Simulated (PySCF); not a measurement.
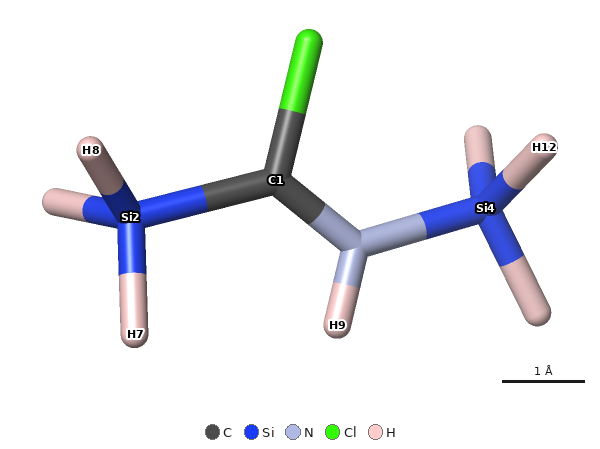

Figure 1. The starting structure (stick view, seen at an oblique angle; atoms are numbered from 1 in the order of the input). Bond lengths as drawn: C–Cl 1.73 Å, C–N 1.32 Å, C–Si 1.86 Å, H–N 0.99 Å, H–Si 1.44 to 1.49 Å and N–Si 1.75 Å.

Geometry relaxation of CH7ClNSi2

- system: CH7ClNSi2, multiplicity 2
- method: PBE0-D3(BJ)/def2-SVP geometry optimisation, gas phase (PySCF 2.14.0)

Log:
```
step   0  E = -1135.30719020  max force = 0.036927
step   1  E = -1135.31455952  max force = 0.002620
step   2  E = -1135.31468238  max force = 0.001028
step   3  E = -1135.31473554  max force = 0.000955
step   4  E = -1135.31475025  max force = 0.000708
step   5  E = -1135.31476064  max force = 0.000206
optimisation converged
```

Trajectory as extended XYZ (Å, eV, eV/Å), 6 frames, from step=0 to step=5:
```
12
Properties=species:S:1:pos:R:3:forces:R:3 step=0 energy=-30893.28220
C    -0.3761    0.3234   -0.3691   -1.3207   1.7331  -1.8989
Si   -0.4783    0.2857   -2.2257    0.5129   0.0516   0.9186
N     0.2560   -0.5193    0.4296    1.1461  -1.1588   1.6102
Si    0.5749   -0.3321    2.1446   -1.2155  -0.0909  -0.2870
Cl   -0.9395    1.7451    0.4460   -0.2415   0.4858   0.0467
H     0.5375    1.1158   -2.9080    0.3065   0.2323  -0.2020
H    -0.2298   -1.1170   -2.5734    0.0283  -0.5687  -0.2736
H    -1.7789    0.7651   -2.6424   -0.8235   0.2002  -0.2971
H     0.5975   -1.3313   -0.0307    0.3814  -0.9167  -0.3757
H     1.3421    0.8604    2.4101    0.6323   0.6997   0.2847
H     1.2615   -1.5650    2.4685    0.5171  -0.6545   0.2872
H    -0.7283   -0.2585    2.8675    0.0766  -0.0131   0.1868
12
Properties=species:S:1:pos:R:3:forces:R:3 step=1 energy=-30893.48273
C    -0.5377    0.6204   -0.3880   -0.0851   0.0418   0.0004
Si   -0.6566    0.4953   -2.2290    0.0129   0.0445  -0.0988
N     0.1166   -0.2598    0.4470    0.0006  -0.0082   0.1062
Si    0.3939   -0.1131    2.1816    0.1305   0.0377  -0.0343
Cl   -1.1206    2.0696    0.3871    0.0767  -0.1347  -0.0389
H     0.3616    1.3397   -2.9419   -0.0396  -0.0305   0.0021
H    -0.4299   -0.9364   -2.6125    0.0466   0.0231   0.0699
H    -2.0103    0.9185   -2.6916   -0.0123   0.0346   0.0177
H     0.4458   -1.1005   -0.0166   -0.0153  -0.0060   0.0100
H     1.2472    1.0645    2.5067   -0.0193   0.0536   0.0067
H     1.1462   -1.3541    2.5255   -0.0445  -0.0434  -0.0271
H    -0.8635   -0.0392    2.9765   -0.0512  -0.0125  -0.0139
12
Properties=species:S:1:pos:R:3:forces:R:3 step=2 energy=-30893.48608
C    -0.5233    0.5993   -0.3912   -0.0425   0.0091   0.0043
Si   -0.6604    0.5034   -2.2329    0.0205  -0.0383  -0.0166
N     0.1298   -0.2794    0.4469    0.0128  -0.0212  -0.0232
Si    0.3948   -0.1038    2.1785    0.0528   0.0058   0.0279
Cl   -1.0925    2.0391    0.4001   -0.0146   0.0510  -0.0083
H     0.3444    1.3548   -2.9509   -0.0113   0.0047  -0.0064
H    -0.4236   -0.9245   -2.6174    0.0235  -0.0017   0.0109
H    -2.0221    0.9298   -2.6713    0.0024   0.0139   0.0162
H     0.4559   -1.1272   -0.0057   -0.0142   0.0016  -0.0052
H     1.2396    1.0834    2.4988   -0.0140  -0.0001   0.0021
H     1.1303   -1.3498    2.5420   -0.0163  -0.0136  -0.0043
H    -0.8803   -0.0202    2.9478    0.0009  -0.0111   0.0025
12
Properties=species:S:1:pos:R:3:forces:R:3 step=3 energy=-30893.48752
C    -0.5367    0.6180   -0.3907   -0.0110   0.0102   0.0330
Si   -0.6569    0.4992   -2.2321   -0.0090  -0.0129   0.0121
N     0.1177   -0.2583    0.4498    0.0203  -0.0160  -0.0491
Si    0.4027   -0.1087    2.1806   -0.0252   0.0099  -0.0049
Cl   -1.1065    2.0656    0.3840    0.0038   0.0204   0.0183
H     0.3432    1.3483   -2.9571    0.0051   0.0156  -0.0109
H    -0.3983   -0.9322   -2.5858    0.0073  -0.0114  -0.0099
H    -2.0198    0.9110   -2.6812    0.0059  -0.0040  -0.0019
H     0.4358   -1.1055   -0.0094    0.0000  -0.0165   0.0044
H     1.2526    1.0715    2.5149   -0.0113  -0.0104  -0.0039
H     1.1276   -1.3697    2.5133   -0.0009   0.0106   0.0048
H    -0.8687   -0.0343    2.9585    0.0149   0.0046   0.0081
12
Properties=species:S:1:pos:R:3:forces:R:3 step=4 energy=-30893.48792
C    -0.5384    0.6174   -0.3869   -0.0047  -0.0168  -0.0364
Si   -0.6557    0.4993   -2.2289   -0.0086   0.0127   0.0028
N     0.1176   -0.2653    0.4454    0.0056   0.0298   0.0304
Si    0.4008   -0.1075    2.1760   -0.0054  -0.0148   0.0058
Cl   -1.1020    2.0654    0.3936    0.0185  -0.0177   0.0031
H     0.3416    1.3539   -2.9529   -0.0009   0.0061  -0.0033
H    -0.3908   -0.9311   -2.5850    0.0026   0.0000   0.0003
H    -2.0191    0.9075   -2.6790   -0.0005  -0.0059  -0.0082
H     0.4324   -1.1140   -0.0139   -0.0127   0.0048  -0.0007
H     1.2504    1.0737    2.5040   -0.0015  -0.0022  -0.0031
H     1.1248   -1.3665    2.5168    0.0034   0.0030   0.0058
H    -0.8689   -0.0278    2.9555    0.0040   0.0008   0.0036
12
Properties=species:S:1:pos:R:3:forces:R:3 step=5 energy=-30893.48821
C    -0.5378    0.6146   -0.3884   -0.0034  -0.0051  -0.0106
Si   -0.6560    0.5003   -2.2310    0.0084   0.0028   0.0027
N     0.1164   -0.2668    0.4467    0.0061   0.0043   0.0097
Si    0.4001   -0.1077    2.1776   -0.0018  -0.0038  -0.0024
Cl   -1.0976    2.0631    0.3936    0.0056   0.0023  -0.0032
H     0.3377    1.3609   -2.9540   -0.0063   0.0016   0.0041
H    -0.3854   -0.9283   -2.5909    0.0008   0.0045   0.0027
H    -2.0206    0.9037   -2.6816   -0.0029  -0.0049  -0.0028
H     0.4282   -1.1174   -0.0109   -0.0079  -0.0024   0.0006
H     1.2517    1.0725    2.5019    0.0029   0.0039  -0.0002
H     1.1233   -1.3662    2.5218    0.0017  -0.0014  -0.0011
H    -0.8672   -0.0238    2.9598   -0.0033  -0.0019   0.0006
```

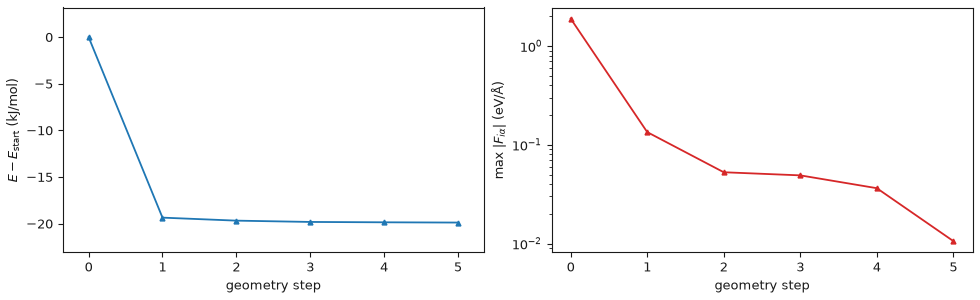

Figure 2. Progress of the relaxation, step by step (steps are counted from 0).

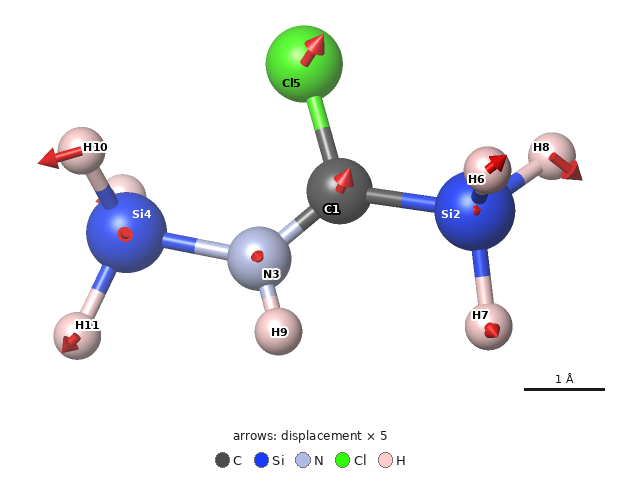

Figure 3. The starting structure with the displacements as red arrows, magnified 5 times (ball-and-stick view, seen at a tilt). The two geometries are laid on each other by the best rigid fit. After 5 geometry steps the energy has fallen by 19.9 kJ/mol. The largest force component goes from 1.9 to 0.011 eV/Å. H10 moves most after the best rigid fit: 0.12 Å. By element the largest moves are H 0.12 Å, Cl 0.10 Å, C 0.07 Å, Si 0.04 Å, N 0.03 Å. Among the contacts that change: C1–N3 1.322 → 1.379 Å, Si4–H10 1.443 → 1.491 Å, Si2–H8 1.447 → 1.493 Å, Si2–H7 1.466 → 1.498 Å. Among the angles that change: H10–Si4–H11 114.2° → 109.9°, N3–Si4–H12 108.7° → 112.6°, H7–Si2–H8 113.6° → 110.5°. (Atoms are counted from 1 in the order of the input.)

This output came from the following input.

Input file:
```
{"job": {"xc": "PBE0", "basis": "def2-SVP", "d3": "d3bj", "grid": 2, "kind": "geom", "shake": 0.01}, "charge": 0, "multiplicity": 2}
C     -0.376144     0.323422    -0.369061
Si    -0.478343     0.285726    -2.225692
N      0.255980    -0.519263     0.429644
Si     0.574883    -0.332089     2.144621
Cl    -0.939461     1.745093     0.445954
H      0.537467     1.115777    -2.908029
H     -0.229765    -1.116954    -2.573438
H     -1.778901     0.765150    -2.642430
H      0.597476    -1.331306    -0.030721
H      1.342146     0.860376     2.410141
H      1.261480    -1.565041     2.468535
H     -0.728328    -0.258477     2.867475
```

The first line tells a small driver script what to run in PySCF; the rest is the geometry in Å.

Command:
```bash
OMP_NUM_THREADS=1 python <driver script> task.json out
```

Results in brief:

```csv
quantity,value
outcome,converged
total energy,−1135.314761 hartree
⟨S²⟩,0.754
dipole moment,1.68 D
point group,C1
hardware,"1 CPU thread, shared host"
wall time,62 s
peak memory,0.64 GiB
```

Hardware: one thread of Arm Neoverse V2. The machine was shared with other jobs.
